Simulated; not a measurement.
## Run report: Ga₆N₇H₂₄ (charge +1), molecular dynamics (part 2 of 2)

Continued. System: Ga₆N₇H₂₄ (Ga6N7 zinc blende off disc), charge +1. Method: RKS revPBE-d4/def2-SVP. The geometry comes from this level: PBE-D4/def2-SVP.

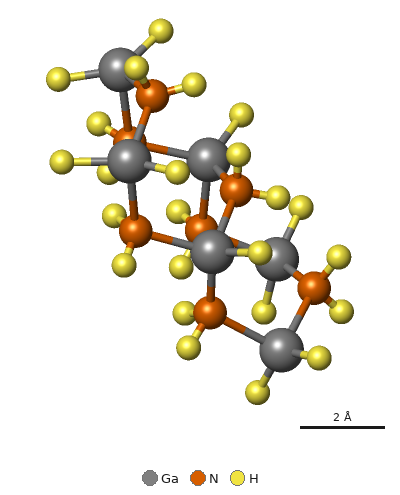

Figure 1. The geometry at step 12 of the log (ball-and-stick view, seen at a tilt).

Trajectory as extended XYZ (Å, eV, eV/Å), 3 of the 26 frames kept, from step=0 to step=25:
```
37
Properties=species:S:1:pos:R:3:forces:R:3 step=0 time_fs=0.0 energy=-325020.74564 temperature=1500.0
Ga   -3.7343    1.1647    0.0573   -0.0825  -0.0099  -0.0002
Ga    1.1651   -3.7354    0.0338   -0.0089  -0.0832  -0.0025
Ga   -1.2781   -1.2785    0.2396   -0.0364  -0.0368   0.0643
Ga    1.2722    1.2732    0.2537    0.0351   0.0357   0.0654
Ga   -1.1735    3.7386    0.0117    0.0076   0.0835  -0.0047
Ga    3.7379   -1.1723    0.0402    0.0826   0.0087  -0.0025
N    -2.3886   -0.1066   -0.9062    0.0359   0.0309  -0.0716
N    -2.5732    2.5865    0.9330    0.0078  -0.0053   0.0687
N    -0.1080   -2.3813   -0.9156    0.0305   0.0370  -0.0707
N     2.5773   -2.5821    0.9351   -0.0070   0.0061   0.0688
N     0.1156    2.3812   -0.9103   -0.0288  -0.0369  -0.0700
N     2.3893    0.1137   -0.8986   -0.0357  -0.0293  -0.0713
N    -0.0054   -0.0050    1.1428    0.0000   0.0000   0.0354
H    -4.4973    1.8821   -1.1140   -0.0094   0.0123  -0.0192
H    -4.2896    0.2459    1.2101   -0.0017  -0.0141   0.0164
H     1.8919   -4.4769   -1.1456    0.0126  -0.0082  -0.0194
H     0.2429   -4.3125    1.1731   -0.0136  -0.0025   0.0149
H    -2.1123   -2.1196    1.2542   -0.0003  -0.0007   0.0005
H     2.0987    2.1078    1.2802    0.0005   0.0008   0.0011
H    -1.9074    4.4479   -1.1834   -0.0126   0.0071  -0.0194
H    -0.2586    4.3490    1.1393    0.0134   0.0034   0.0147
H     4.4712   -1.8969   -1.1459    0.0086  -0.0125  -0.0193
H     4.3242   -0.2598    1.1823    0.0027   0.0138   0.0163
H    -3.0428   -0.7240   -1.4162    0.0184   0.0087  -0.0040
H    -1.8896    0.3873   -1.6593   -0.0163  -0.0238   0.0155
H    -3.2874    3.3010    1.1638    0.0197  -0.0190   0.0096
H    -2.2547    2.2872    1.8675   -0.0107   0.0106  -0.0215
H    -0.7267   -3.0319   -1.4286    0.0082   0.0183  -0.0041
H     0.3835   -1.8768   -1.6666   -0.0240  -0.0159   0.0152
H     2.2678   -2.2737    1.8697    0.0106  -0.0108  -0.0215
H     3.2898   -3.2982    1.1658   -0.0195   0.0193   0.0097
H    -0.3632    1.8770   -1.6697    0.0242   0.0157   0.0153
H     0.7428    3.0318   -1.4130   -0.0081  -0.0185  -0.0042
H     1.8915   -0.3684   -1.6603    0.0161   0.0241   0.0159
H     3.0437    0.7392   -1.3984   -0.0186  -0.0086  -0.0040
H    -0.5771    0.5618    1.7893    0.0182  -0.0188  -0.0089
H     0.5622   -0.5758    1.7894   -0.0184   0.0186  -0.0089
37
Properties=species:S:1:pos:R:3:forces:R:3 step=12 time_fs=6.0 energy=-325018.45830 temperature=998.2
Ga   -3.7427    1.1540    0.0670    0.1813  -0.0540  -2.2227
Ga    1.1560   -3.7177    0.0086    0.5912   0.9536   0.2272
Ga   -1.2980   -1.2815    0.2402   -0.8353   0.7764   1.1981
Ga    1.2824    1.2710    0.3105    2.3845   0.7332  -1.8596
Ga   -1.1570    3.7501    0.0101   -0.5748  -1.3051   0.0343
Ga    3.7315   -1.1792    0.0432    0.3190   0.8333  -0.7913
N    -2.4031   -0.1633   -0.9504    2.2043   2.1617   1.0961
N    -2.6046    2.5255    0.9258   -0.6308   1.5467   0.9884
N    -0.1706   -2.3436   -0.8145   -0.1560  -2.4474  -2.1795
N     2.5821   -2.4682    0.9597   -2.2010   0.6645   1.6253
N     0.1541    2.3266   -0.9592   -0.4067   1.0139   0.6249
N     2.4368    0.0599   -0.9616    0.2141   1.1707   0.1211
N     0.0337    0.0356    1.0188   -0.6314  -0.2719   0.4238
H    -4.3600    1.7908   -1.2953    0.0411  -0.0823   0.7621
H    -4.1609    0.2714    1.1836   -0.7430  -0.8385   1.1015
H     1.8878   -4.2110   -1.2213    0.4811  -0.3001  -0.7681
H     0.3734   -4.4830    1.0336   -0.5792  -0.4867   0.8794
H    -1.9462   -1.9864    1.5238    0.0909   0.1627  -0.5320
H     2.4279    2.0920    1.1762   -1.0202  -0.5270  -0.4366
H    -1.7808    4.1405   -1.3139   -0.5367   0.5769  -0.6034
H    -0.2353    4.3073    1.0588    0.4851   0.4992   0.7782
H     4.4274   -2.0363   -1.0281    0.2180  -0.4123  -0.5022
H     4.4952   -0.1867    0.9088    0.3207   0.4251   0.7938
H    -2.9640   -0.8813   -1.4025   -0.1546   0.3869  -1.4087
H    -1.7372    0.5486   -1.4898   -2.1562  -2.5292   0.3499
H    -3.4603    3.1443    1.1243    1.1826  -0.1770  -0.4638
H    -2.3797    2.3317    1.9258    0.2031  -0.2753  -0.4432
H    -0.7157   -2.9667   -1.5061    0.1850   0.4204   1.5087
H     0.3776   -1.9557   -1.5693    0.7807   1.2448  -0.2224
H     2.2694   -2.1424    1.9530    0.7205  -0.8531  -1.7823
H     3.3151   -3.1481    1.1057    0.5647  -0.8636   0.6065
H    -0.4913    1.7965   -1.5440    0.0579  -0.2092  -0.3654
H     0.4187    3.1505   -1.5559    0.5790  -1.0402   0.3023
H     2.1739   -0.5552   -1.7369   -0.6932   0.1192  -0.1806
H     2.9524    0.8351   -1.4622   -0.0549  -0.8733   0.4896
H    -0.4814    0.6810    1.6062   -0.9834   0.3606   0.5105
H     0.4828   -0.5109    1.7483    0.5522  -0.5037   0.3402
37
Properties=species:S:1:pos:R:3:forces:R:3 step=25 time_fs=12.5 energy=-325016.09523 temperature=482.5
Ga   -3.7507    1.1409    0.0675   -0.3193  -2.9056   0.9344
Ga    1.1495   -3.6949   -0.0177    0.7569  -0.8599   0.2841
Ga   -1.3240   -1.2805    0.2473   -0.7499   1.1656   1.4451
Ga    1.3054    1.2723    0.3612    1.6628   0.4234  -4.1327
Ga   -1.1413    3.7561    0.0083   -0.0066  -0.6606  -0.8054
Ga    3.7279   -1.1820    0.0418    2.7072   1.5519  -1.1775
N    -2.4026   -0.2131   -0.9552   -1.7463  -1.6641   0.6151
N    -2.6397    2.4887    0.9331    1.8937   0.1903  -0.4574
N    -0.2191   -2.3430   -0.7560    3.9850   1.0911  -1.1484
N     2.5570   -2.3567    0.9977    0.9065  -3.4147  -1.5870
N     0.1780    2.2810   -0.9941   -1.4980  -0.0730   0.7692
N     2.4799    0.0047   -1.0179    0.7055   2.5156  -1.7657
N     0.0550    0.0731    0.9142   -2.3997  -0.0970   3.7500
H    -4.2295    1.6898   -1.2744   -0.6925   0.4929  -0.3397
H    -4.2663    0.0519    1.4779    0.3816   1.2468  -1.6171
H     1.9956   -4.0175   -1.4740   -0.6862   0.1441   1.2671
H     0.3607   -4.7564    1.1152    0.7706   1.0937  -1.0307
H    -1.7557   -1.7992    1.6460   -0.4024  -0.1693  -0.0464
H     2.4871    1.9361    0.9597    0.6483   0.6934   0.8477
H    -1.8048    4.0179   -1.5719    0.3096   0.2757   1.5885
H    -0.1138    4.3965    1.1666   -0.9213  -0.3149  -0.7788
H     4.4250   -2.2751   -1.0241   -0.3961   0.6735   0.5695
H     4.7289   -0.0274    0.8590   -0.9576  -1.0856  -0.3305
H    -2.8452   -0.8021   -1.7115   -0.2848   0.2619   1.0736
H    -1.8641    0.3350   -1.5567    1.7752   1.7572  -1.3238
H    -3.4382    3.0882    0.9907   -0.9569   1.5186   0.3990
H    -2.4323    2.2743    1.9105    0.0554  -0.0726   0.3677
H    -0.7787   -2.9302   -1.3205   -0.8035  -1.1119  -1.6338
H     0.4817   -1.7541   -1.3833   -1.9893  -1.3578   1.0764
H     2.3431   -2.1201    1.9181   -0.9498   0.7969   2.6469
H     3.3384   -3.0989    1.1831   -1.4362   0.9955  -0.3214
H    -0.5505    1.6831   -1.4544    0.7518   0.3615   0.3198
H     0.3094    3.0332   -1.6909    0.8989  -0.4063   0.0614
H     2.2852   -0.6665   -1.8262   -0.2318   1.2692   0.7626
H     2.9711    0.9466   -1.5353   -1.1740  -3.3822   1.5020
H    -0.5917    0.7873    1.4639    1.0402  -1.8048  -0.7883
H     0.4822   -0.5023    1.7165   -0.6473   0.8615  -0.9954
```

The run was set up as follows.

Input file:
```yaml
crystal:
  periodic: [false, false, false]
  atoms:
    - {symbol: Ga, position_ang: [-3.734277, 1.164670, 0.057298]}
    - {symbol: Ga, position_ang: [1.165075, -3.735387, 0.033798]}
    - {symbol: Ga, position_ang: [-1.278128, -1.278536, 0.239581]}
    - {symbol: Ga, position_ang: [1.272233, 1.273161, 0.253657]}
    - {symbol: Ga, position_ang: [-1.173524, 3.738650, 0.011701]}
    - {symbol: Ga, position_ang: [3.737916, -1.172345, 0.040194]}
    - {symbol: N, position_ang: [-2.388616, -0.106627, -0.906197]}
    - {symbol: N, position_ang: [-2.573218, 2.586452, 0.932969]}
    - {symbol: N, position_ang: [-0.108049, -2.381312, -0.915641]}
    - {symbol: N, position_ang: [2.577255, -2.582061, 0.935050]}
    - {symbol: N, position_ang: [0.115617, 2.381224, -0.910283]}
    - {symbol: N, position_ang: [2.389303, 0.113698, -0.898623]}
    - {symbol: N, position_ang: [-0.005428, -0.005034, 1.142832]}
    - {symbol: H, position_ang: [-4.497274, 1.882099, -1.114013]}
    - {symbol: H, position_ang: [-4.289553, 0.245945, 1.210137]}
    - {symbol: H, position_ang: [1.891920, -4.476905, -1.145605]}
    - {symbol: H, position_ang: [0.242942, -4.312518, 1.173068]}
    - {symbol: H, position_ang: [-2.112299, -2.119649, 1.254155]}
    - {symbol: H, position_ang: [2.098673, 2.107768, 1.280174]}
    - {symbol: H, position_ang: [-1.907367, 4.447862, -1.183393]}
    - {symbol: H, position_ang: [-0.258645, 4.348976, 1.139308]}
    - {symbol: H, position_ang: [4.471194, -1.896898, -1.145861]}
    - {symbol: H, position_ang: [4.324221, -0.259758, 1.182338]}
    - {symbol: H, position_ang: [-3.042774, -0.723996, -1.416178]}
    - {symbol: H, position_ang: [-1.889609, 0.387300, -1.659295]}
    - {symbol: H, position_ang: [-3.287360, 3.300959, 1.163784]}
    - {symbol: H, position_ang: [-2.254668, 2.287171, 1.867510]}
    - {symbol: H, position_ang: [-0.726740, -3.031873, -1.428634]}
    - {symbol: H, position_ang: [0.383519, -1.876759, -1.666592]}
    - {symbol: H, position_ang: [2.267848, -2.273658, 1.869700]}
    - {symbol: H, position_ang: [3.289816, -3.298165, 1.165819]}
    - {symbol: H, position_ang: [-0.363230, 1.877018, -1.669747]}
    - {symbol: H, position_ang: [0.742820, 3.031751, -1.413016]}
    - {symbol: H, position_ang: [1.891521, -0.368403, -1.660265]}
    - {symbol: H, position_ang: [3.043746, 0.739156, -1.398432]}
    - {symbol: H, position_ang: [-0.577079, 0.561789, 1.789314]}
    - {symbol: H, position_ang: [0.562218, -0.575775, 1.789396]}
basis:
  gaussian: {orbitals: def2-SVP, fitting: {mean_field: def2-universal-jkfit}}
total_charge: 1
hamiltonian: {xc: {name: revPBE}, dispersion: d4}
md: {timestep: 0.5 fs, n_steps: 25, ensemble: nvt_nose_hoover, temperature: 1500, initial_velocities: maxwell_boltzmann, seed: 220}
scf: {omitted_lower_state_checks: [starts]}
```

Launch command:
```bash
dft run in.yaml --threads 2 --pin off --events-out ev --progress --plain --max-ram 20480MiB --backend cuda --devices 0, --max-vram 18GiB
```

Key numbers:

| quantity | value |
| --- | --- |
| outcome | finished |
| mean temperature over the second half | 770 K |
| trajectory | 25 steps, 12.5 fs |
| ensemble | nvt_nose_hoover |
| temperature in the input | 1500 K |
| time step | 0.5 fs |
| potential energy (last step) | −325016.0953 eV |
| mean-field energy (last step) | −325012.4057 eV |
| dispersion energy (last step) | −3.6896 eV |
| SCF solution under orbital rotations (last step) | stable |
| largest force (length of the vector) (last step) | 4.475 eV/Å |
| hardware | 2 CPU threads and a GPU, shared host |
| wall time | 74 s (CPU time 1.9 min) |
| peak memory | 0.92 GiB |

Remarks:

So short a trajectory is not equilibrated. The mean temperature stays far from the 1500 K of the thermostat over the second half: the run isn't equilibrated.

Hardware: one NVIDIA H100 GPU, with 2 threads of AMD EPYC 7R13. The machine and GPU were shared, and the program was a development build.
